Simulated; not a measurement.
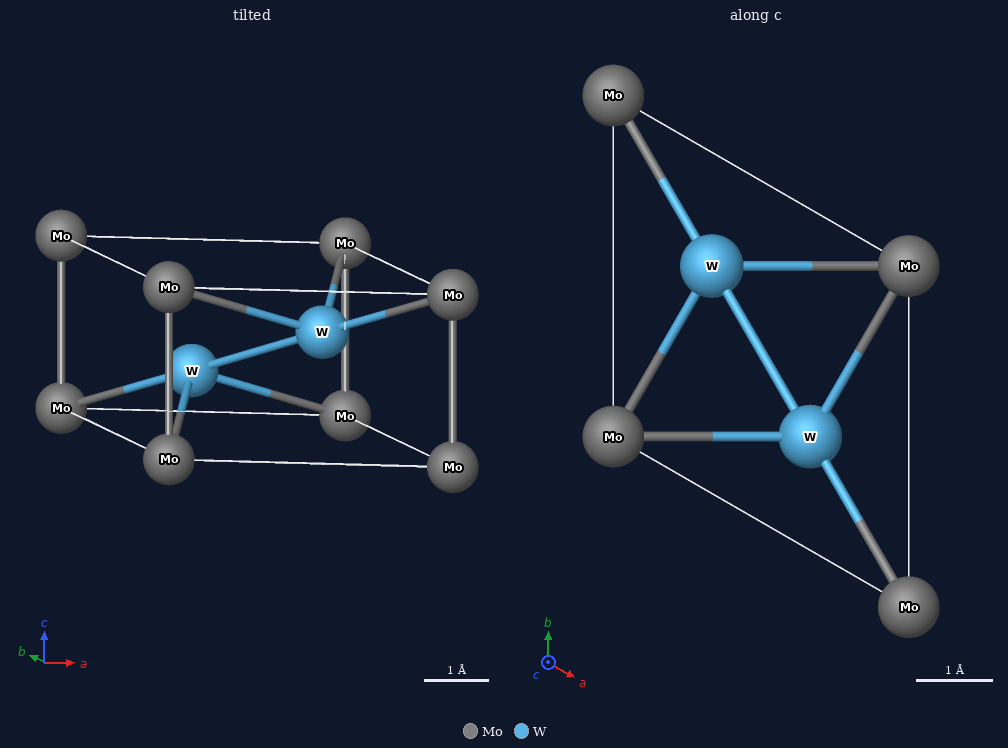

The structure above is drawn in ball-and-stick style and viewed slightly off an axis and along the c axis. Lines trace the edges of the conventional unit cell.

MoW$_{2}$, space group P-3m1 (No. 164), a = 4.491 Å, b = 4.491 Å, c = 2.751 Å, α = 90.00°, β = 90.00°, γ = 120.00°. Its origin is a structure type filled with these elements by a generator (whether the compound takes this form wasn't checked). Earlier steps of the study, as a rule a relaxation of our own, may have changed the cell and positions, so they can lie some per cent off the listed ones. It went into a calculation with the program.

This one geometry was computed with an electronic-structure code (DFT, plane waves, PAW) at three levels of theory: PBE with spin-orbit coupling, PBEsol and PBE.

Q: Which level gives the highest pressure at this volume, and what does that say about its equilibrium volume?

A: Highest: PBE with spin-orbit coupling (0.3 GPa) and PBE (0.0 GPa), which points to the largest equilibrium volume. Lowest, with the smallest volume: PBEsol (-8.3 GPa). Levels within 0.5 GPa of each other can't be told apart.

Q: How does the band gap change with the level of theory?

A: All levels give a metal.

Q: Collect the results in a table.

A:
| level | cutoff (eV) | k-mesh of the run's cell | gap (eV) | pressure (GPa) |
| --- | --- | --- | --- | --- |
| PBE with spin-orbit coupling | 420 | 12×12×16 | metal | 0.3 |
| PBEsol | 420 | 12×12×16 | metal | -8.3 |
| PBE | 420 | 12×12×16 | metal | 0.0 |

Gaps are taken on the k-mesh or band path of each run.

Wall times with 3 atoms in the input: PBE single point, 2.2 min; PBEsol single point, 2.2 min; PBE single point with spin-orbit coupling, 5.3 min. They ran on one thread of Intel Xeon Platinum 8175M (Skylake/Cascade Lake). Launch command: `dft run input.yaml --threads 1 --pin off --max-ram 2560MiB --backend cpu --events-out ev --progress --plain --runs-dir out`. The times give a sense of scale, and aren't a controlled comparison. The hosts were shared with other jobs. The program was a development build.
